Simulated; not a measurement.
Run report: TiH$_{2}$ClOF$_{3}$, geometry relaxation (part 1 of 2)

System: TiH$_{2}$ClOF$_{3}$.
Method: RKS LDA/def2-SVP.

The input holds or restrains some coordinates. It belongs to a series of runs on one base structure; here: pulled along the bonds that form and break, towards end B.

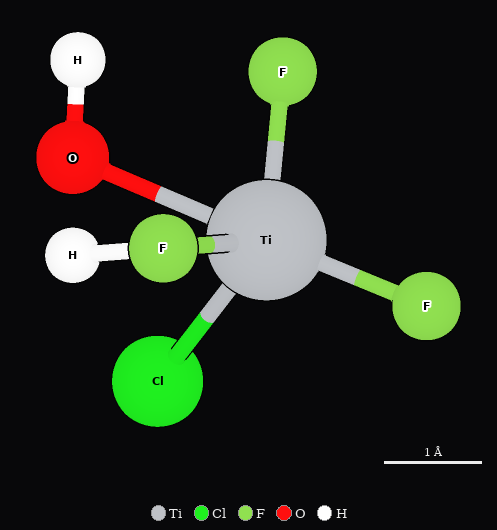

**Figure 1.** The starting structure (ball-and-stick view, seen at a tilt). Sticks mark near contacts. Bond lengths as drawn: Cl–Ti 2.72 Å, F–Ti 1.83 Å, H–O 1.01 Å, H–Ti 2.42 Å and O–Ti 2.22 Å.

Summary

- outcome: converged under the restraints of the input
- total energy: −45698.9405 eV
- mean-field energy: −45698.9405 eV
- largest force (length of the vector) at the end, held atoms and coordinates included: 1.840 eV/Å
- hardware: 4 threads of Arm Neoverse V1, 24 GiB of memory available, shared host
- wall time: 20 s (CPU time 70 s)
- peak memory: 0.18 GiB

Input
```yaml
crystal:
  periodic: [false, false, false]
  atoms:
    - { symbol: Ti, position_ang: [0.0, 0.0, 0.0] }
    - { symbol: Cl, position_ang: [0.0, 0.0, 2.72] }
    - { symbol: F, position_ang: [1.7257, 0.0, -0.6094] }
    - { symbol: F, position_ang: [-0.8619, 1.4933, -0.6094] }
    - { symbol: F, position_ang: [-0.8619, -1.4933, -0.6094] }
    - { symbol: O, position_ang: [-2.1067, 0.0, 0.7] }
    - { symbol: H, position_ang: [-2.6519, -0.6297, 0.1286] }
    - { symbol: H, position_ang: [-1.4892, 0.0, 1.9123] }
basis:
  gaussian: { orbitals: def2-SVP }
hamiltonian:
  xc: lda
relax:
  f_tol: 0.15
  max_steps: 25
  restrain:
    - { distance: [0, 5], at: 1.92, k: 30.0 }
    - { distance: [7, 1], at: 1.37, k: 30.0 }
    - { distance: [0, 1], at: 3.57, k: 30.0 }
    - { distance: [7, 5], at: 2.21, k: 30.0 }
output:
  orbitals: {}
```

Launched with:
```bash
dft run input.yaml --threads 4 --pin off --max-ram 5120MiB --backend cpu --events-out ev --progress --plain --runs-dir out
```

Output
```
The last accepted step is kept in [file] (removed where the run ends without a failure and the disk answers)
Engine: dft, aarch64-unknown-linux-gnu
Functional definition: SPW92
  exchange = slater_x
  correlation = pw_c
1278 factors; their error is unknown
mean field evaluation 1: about -45683.9395 eV, gradient 8.3e1 eV
mean field evaluation 2: about -45004.6746 eV, gradient 5.0e2 eV
mean field evaluation 4: about -45678.3462 eV, gradient 1.1e2 eV
mean field evaluation 8: about -45696.8096 eV, gradient 1.7e-1 eV
mean field -45696.75712743 eV, -1679.3248500584 hartree, gradient 2.1e-5 eV, S^2 0.000000; 0 other end points of the search recorded, 0 dependent functions left out
the calculation of the forces begins
reference -45696.75722100 eV, -1679.3248534974 hartree; 38, 38 occupied and 77, 77 virtual orbitals, 1278 factors
relax step   1: F+E_penalty+E_count = -45696.75712743 eV  Δ(F+E_penalty+E_count) = +0.000e0 eV  max|allowed force component| = 3.522e0 eV/Å  E_restraint = 24.58761555 eV  max|allowed force component, restraints' pulls added| = 2.543e1 eV/Å  Δτ_max = 0.0000 Å  (62 SCF iters, accepted)
  distance Ti 0 - O 5 = 2.2200 Å
  distance H 7 - Cl 1 = 1.6941 Å
  distance Ti 0 - Cl 1 = 2.7200 Å
  distance H 7 - O 5 = 1.3605 Å
these checks for a lower state are left out or cut short: starts, cluster_reference, orbital_swaps, neighbouring_geometries, increment
1278 factors; their error is unknown
mean field evaluation 16: about -45696.4313 eV, gradient 2.6e0 eV
mean field -45696.41086681 eV, -1679.3121252156 hartree, gradient 1.1e-5 eV, S^2 0.000000; 0 other end points of the search recorded, 0 dependent functions left out
[... from here on the field's lines of each further geometry are left out, up to the last ...]
relax step   2: F+E_penalty+E_count = -45696.41086681 eV  Δ(F+E_penalty+E_count) = +3.463e-1 eV  max|allowed force component| = 2.704e0 eV/Å  E_restraint = 9.77721218 eV  max|allowed force component, restraints' pulls added| = 1.757e1 eV/Å  Δτ_max = 0.1948 Å  (46 SCF iters, accepted)
relax step   3: F+E_penalty+E_count = -45696.35806895 eV  Δ(F+E_penalty+E_count) = +5.280e-2 eV  max|allowed force component| = 2.151e0 eV/Å  E_restraint = 2.38741373 eV  max|allowed force component, restraints' pulls added| = 7.749e0 eV/Å  Δτ_max = 0.1947 Å  (40 SCF iters, accepted)
relax step   4: F+E_penalty+E_count = -45697.14281339 eV  Δ(F+E_penalty+E_count) = -7.847e-1 eV  max|allowed force component| = 1.413e0 eV/Å  E_restraint = 0.07827502 eV  max|allowed force component, restraints' pulls added| = 1.490e0 eV/Å  Δτ_max = 0.1902 Å  (39 SCF iters, accepted)
relax step   5: F+E_penalty+E_count = -45697.77957615 eV  Δ(F+E_penalty+E_count) = -6.368e-1 eV  max|allowed force component| = 1.299e0 eV/Å  E_restraint = 0.03902901 eV  max|allowed force component, restraints' pulls added| = 9.474e-1 eV/Å  Δτ_max = 0.1943 Å  (38 SCF iters, accepted)
relax step   6: F+E_penalty+E_count = -45698.25247807 eV  Δ(F+E_penalty+E_count) = -4.729e-1 eV  max|allowed force component| = 1.405e0 eV/Å  E_restraint = 0.04016791 eV  max|allowed force component, restraints' pulls added| = 8.435e-1 eV/Å  Δτ_max = 0.2000 Å  (39 SCF iters, accepted)
relax step   7: F+E_penalty+E_count = -45698.56045943 eV  Δ(F+E_penalty+E_count) = -3.080e-1 eV  max|allowed force component| = 1.558e0 eV/Å  E_restraint = 0.04190093 eV  max|allowed force component, restraints' pulls added| = 6.548e-1 eV/Å  Δτ_max = 0.1949 Å  (36 SCF iters, accepted)
relax step   8: F+E_penalty+E_count = -45698.76542432 eV  Δ(F+E_penalty+E_count) = -2.050e-1 eV  max|allowed force component| = 1.266e0 eV/Å  E_restraint = 0.06599836 eV  max|allowed force component, restraints' pulls added| = 2.502e-1 eV/Å  Δτ_max = 0.2000 Å  (35 SCF iters, accepted)
relax step   9: F+E_penalty+E_count = -45698.79645592 eV  Δ(F+E_penalty+E_count) = -3.103e-2 eV  max|allowed force component| = 2.857e0 eV/Å  E_restraint = 0.06436073 eV  max|allowed force component, restraints' pulls added| = 1.497e0 eV/Å  Δτ_max = 0.1911 Å  (34 SCF iters, accepted)
relax step  10: F+E_penalty+E_count = -45698.76258643 eV  Δ(F+E_penalty+E_count) = +3.387e-2 eV  max|allowed force component| = 1.628e0 eV/Å  E_restraint = 0.06062353 eV  max|allowed force component, restraints' pulls added| = 1.628e0 eV/Å  Δτ_max = 0.1933 Å  (36 SCF iters, rejected (line search))
relax step  11: F+E_penalty+E_count = -45698.83283198 eV  Δ(F+E_penalty+E_count) = -3.638e-2 eV  max|allowed force component| = 1.565e0 eV/Å  E_restraint = 0.06589611 eV  max|allowed force component, restraints' pulls added| = 2.898e-1 eV/Å  Δτ_max = 0.0932 Å  (32 SCF iters, accepted)
relax step  12: F+E_penalty+E_count = -45698.84954552 eV  Δ(F+E_penalty+E_count) = -1.671e-2 eV  max|allowed force component| = 1.488e0 eV/Å  E_restraint = 0.06364192 eV  max|allowed force component, restraints' pulls added| = 2.844e-1 eV/Å  Δτ_max = 0.0999 Å  (37 SCF iters, accepted)
relax step  13: F+E_penalty+E_count = -45698.86144257 eV  Δ(F+E_penalty+E_count) = -1.190e-2 eV  max|allowed force component| = 1.312e0 eV/Å  E_restraint = 0.05547955 eV  max|allowed force component, restraints' pulls added| = 6.425e-1 eV/Å  Δτ_max = 0.1472 Å  (36 SCF iters, accepted)
relax step  14: F+E_penalty+E_count = -45698.91324839 eV  Δ(F+E_penalty+E_count) = -5.181e-2 eV  max|allowed force component| = 1.457e0 eV/Å  E_restraint = 0.06526123 eV  max|allowed force component, restraints' pulls added| = 9.964e-2 eV/Å  Δτ_max = 0.2000 Å  (35 SCF iters, accepted)
relax step  15: F+E_penalty+E_count = -45698.91254438 eV  Δ(F+E_penalty+E_count) = +7.040e-4 eV  max|allowed force component| = 1.387e0 eV/Å  E_restraint = 0.05583806 eV  max|allowed force component, restraints' pulls added| = 5.431e-1 eV/Å  Δτ_max = 0.1925 Å  (34 SCF iters, accepted)
relax step  16: F+E_penalty+E_count = -45698.93870084 eV  Δ(F+E_penalty+E_count) = -2.616e-2 eV  max|allowed force component| = 1.512e0 eV/Å  E_restraint = 0.06915338 eV  max|allowed force component, restraints' pulls added| = 2.546e-1 eV/Å  Δτ_max = 0.1447 Å  (35 SCF iters, accepted)
the calculation of the forces begins
reference -45698.94047030 eV, -1679.4050864291 hartree; 38, 38 occupied and 77, 77 virtual orbitals, 1278 factors
relax step  17: F+E_penalty+E_count = -45698.94037838 eV  Δ(F+E_penalty+E_count) = -1.678e-3 eV  max|allowed force component| = 1.378e0 eV/Å  E_restraint = 0.06894294 eV  max|allowed force component, restraints' pulls added| = 7.842e-2 eV/Å  Δτ_max = 0.0544 Å  (30 SCF iters, accepted)
  distance Ti 0 - O 5 = 1.8598 Å
  distance H 7 - Cl 1 = 1.3415 Å
  distance Ti 0 - Cl 1 = 3.5629 Å
  distance H 7 - O 5 = 2.1992 Å
1278 factors; their error is unknown
mean field evaluation 160: about -45698.9404 eV, gradient 3.2e-5 eV
```

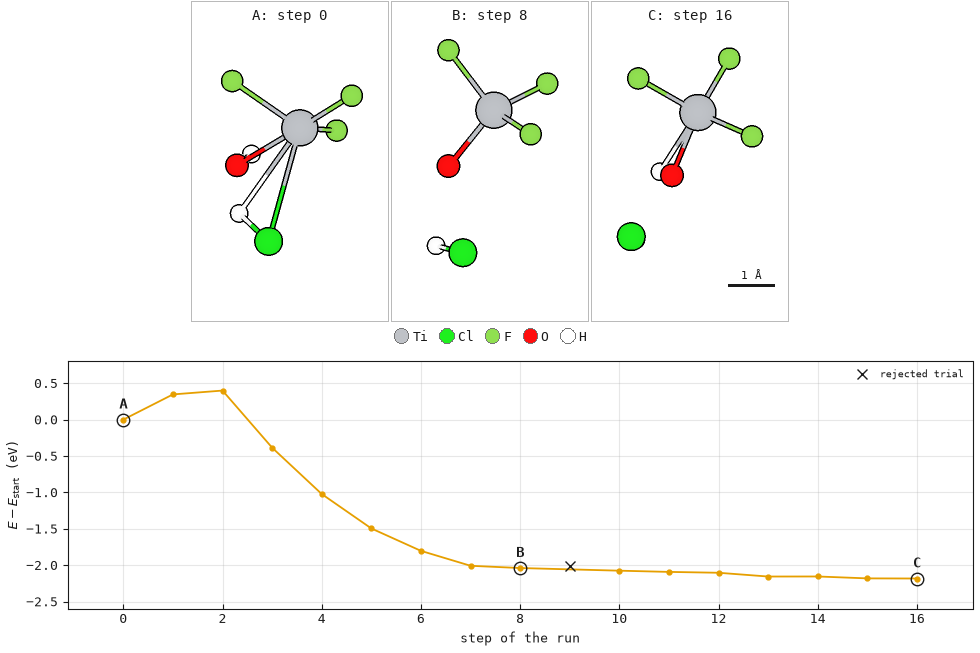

**Figure 2.** Frames of the restrained relaxation (ball-and-stick view, seen at a tilt) above the curves, on which the letters mark them (the first geometry is step 0 here and step 1 in the log).

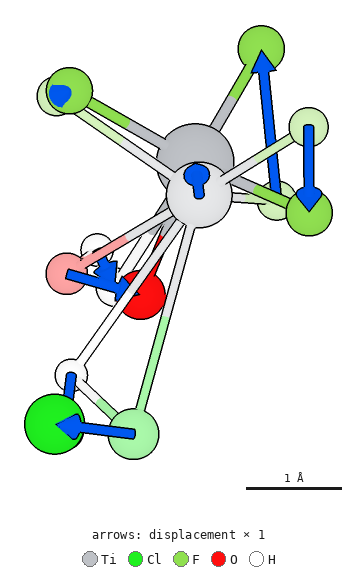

**Figure 3.** Start (faint) and end (solid) with the displacements as blue arrows, at true length (ball-and-stick view, seen at a tilt). The two geometries are laid on each other by the best rigid fit. F5 moves most after the best rigid fit: 1.61 Å. Largest moves by element: F 1.61 Å, Cl 0.94 Å, O 0.82 Å, H 0.78 Å, Ti 0.63 Å. Distances before and after: Ti1–Cl2 2.720 → 3.563 Å, Ti1–H8 2.424 → 3.163 Å, Ti1–O6 2.220 → 1.860 Å, Cl2–H8 1.694 → 1.342 Å. Bonds break: Ti1–Cl2 (2.72 → 3.56 Å). Among the angles that change: F3–Ti1–O6 178.9° → 111.4°, F4–Ti1–O6 70.0° → 111.4°, F5–Ti1–O6 70.0° → 107.2°. The energy falls by 2.183 eV in 16 geometry steps. The largest force component goes from 3.5 to 1.4 eV/Å. The line search rejected the trial step at point 9 (counted from 0) and went back. (Atoms are counted from 1 in the order of the input.)

```
mean field -45698.94037838 eV, -1679.4050830512 hartree, gradient 1.2e-5 eV, S^2 0.000000; 1 other end points of the search recorded, 0 dependent functions left out
the calculation of the forces begins
reference -45698.94047030 eV, -1679.4050864291 hartree; 38, 38 occupied and 77, 77 virtual orbitals, 1278 factors
Total energy: -45698.94047030 eV, -1679.4050864291 hartree
Atom 0 at    -0.422032    -0.161537    -0.447758 Å, force    -1.313160    -0.398461     1.226146 eV/Å
Atom 1 at    -0.089356     0.931603     2.926961 Å, force    -0.742964    -0.547893    -0.376487 eV/Å
Atom 2 at     1.089847    -0.792922     0.077686 Å, force    -0.028855     0.010628    -0.004020 eV/Å
Atom 3 at    -0.362621     1.551040    -0.636915 Å, force     0.002327    -0.074836    -0.002488 eV/Å
Atom 4 at    -0.774282    -0.812186    -2.002947 Å, force     0.015034     0.039129     0.073061 eV/Å
Atom 5 at    -1.802497    -0.672121     0.689186 Å, force     1.377632     0.577413    -0.853774 eV/Å
Atom 6 at    -2.720936    -0.868864     0.419928 Å, force     0.025692     0.006672    -0.002278 eV/Å
Atom 7 at    -1.164022     0.195287     2.606559 Å, force     0.664294     0.387347    -0.060160 eV/Å
Dipole moment:    -0.576138    -0.236543    -0.092301 e Å
```

Trajectory as extended XYZ (Å, eV, eV/Å), 17 frames, from step=1 to step=17
```
8
Properties=species:S:1:pos:R:3:forces:R:3 step=1 energy=-45696.75713
Ti    0.0000    0.0000    0.0000   -3.5225   0.4077  -0.7769
Cl    0.0000    0.0000    2.7200   -0.6245   0.1002  -2.2355
F     1.7257    0.0000   -0.6094   -2.4621  -0.0302   1.0217
F    -0.8619    1.4933   -0.6094    2.6919  -1.9853   0.2715
F    -0.8619   -1.4933   -0.6094    2.3328   1.6202   0.0319
O    -2.1067    0.0000    0.7000    1.6876   0.3133   2.1103
H    -2.6519   -0.6297    0.1286    0.9951   0.2812   1.4941
H    -1.4892    0.0000    1.9123   -1.0983  -0.7070  -1.9171
8
Properties=species:S:1:pos:R:3:forces:R:3 step=2 energy=-45696.41087
Ti   -0.0832    0.0024   -0.1678   -2.7044   0.1844   0.9297
Cl   -0.0606    0.0014    2.8857   -1.3863   0.0470  -2.1899
F     1.6933   -0.0005   -0.5988   -2.1936  -0.0273   0.7025
F    -0.8469    1.5049   -0.6280    2.0319  -0.3803  -0.7336
F    -0.8508   -1.5064   -0.6295    1.6803   0.2801  -0.9090
O    -2.0722    0.0171    0.5736    1.5921   0.3665   2.0210
H    -2.6527   -0.6417    0.1291    0.4858  -0.2542   0.6048
H    -1.3729   -0.0069    2.0685    0.4943  -0.2162  -0.4255
```
